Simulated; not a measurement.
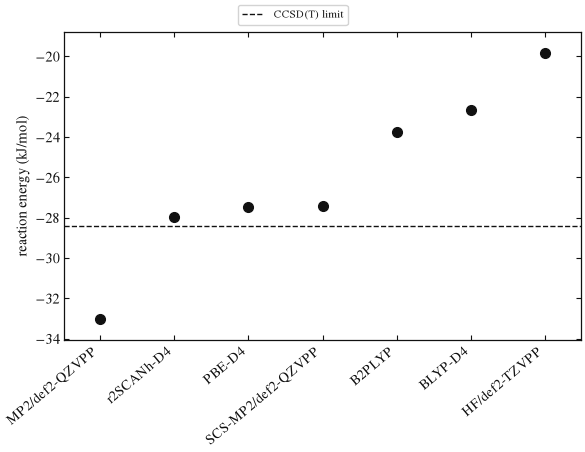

Electronic reaction energy of ZrH₄S₃O ([OH][Zr]([SH])([SH])[SH]) + HCl (Cl) → ZrH₃S₃Cl ([SH][Zr]([SH])([SH])[Cl]) + H₂O (O) (SMILES in brackets) at several levels (functionals in def2-TZVPP unless a basis is named), isolated molecules at PBE0-D4 triple-zeta geometries, minima by their frequencies, no zero-point or thermal terms. The line is frozen-core CCSD(T) at the basis limit (MP2 extrapolated from triple and quadruple zeta, plus CCSD(T) less MP2 in a smaller set). B2PLYP holds a correlation term that converges slowly with the basis, so part of the distance to the limit is basis error. No dispersion term is added to B2PLYP. The distance of MP2/def2-QZVPP and SCS-MP2/def2-QZVPP to the limit includes basis error. Core potentials past Kr. The limit lies 4.7 kJ/mol from CCSD(T)/def2-TZVPP, so the line itself is uncertain by a part of that.

Which level comes closest to the line (CCSD(T) limit), and which misses most?

Answer. Closest r2SCANh-D4 (−28.0 kJ/mol), against −28.4 kJ/mol; farthest HF/def2-TZVPP (−19.8 kJ/mol).

Give the values.

Answer.
```
             level  kJ/mol  less CCSD(T) limit
    MP2/def2-QZVPP   −33.0                −4.6
        r2SCANh-D4   −28.0                 0.5
            PBE-D4   −27.5                 1.0
SCS-MP2/def2-QZVPP   −27.4                 1.0
            B2PLYP   −23.7                 4.7
           BLYP-D4   −22.7                 5.8
     HF/def2-TZVPP   −19.8                 8.6
     CCSD(T) limit   −28.4                 0.0
```

Note: outer-core shells are correlated without core-valence functions, which makes the correlated values less sure.
